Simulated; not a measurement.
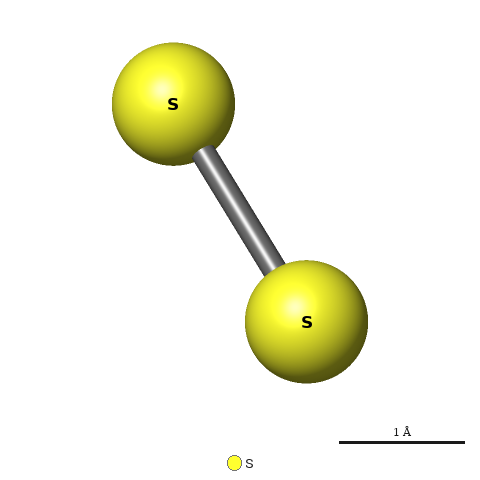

Charge 0, triplet. Geometry: a fixed input geometry, not necessarily a minimum. Basis: cc-pV(T+d)Z. Computed at fixed atoms with the program. R, U and RO name restricted, unrestricted and restricted open-shell orbitals; core potentials come with def2 and Stuttgart sets past Kr, some runs use density fitting (about 1 meV), and each entry rests on the lowest determinant that the runs found.

```xyz
2
charge 0, multiplicity 3
S     0.0000    0.0000    0.0000
S     0.0000    0.0000    2.1723
```

Give total energies (hartree), correlation energies and ⟨S²⟩ of the determinant for RO-CCSD(T) (10 frozen); U-CCSD(T) (10 frozen).

```json
{"method": "U-CCSD(T) (10 frozen)", "energy (Eh)": "-795.4345", "correlation (mEh)": "-378.1", "⟨S²⟩": "2.06"}
{"method": "RO-CCSD(T) (10 frozen)", "energy (Eh)": "-795.4346", "correlation (mEh)": "-393.7", "⟨S²⟩": "2.00"}
```
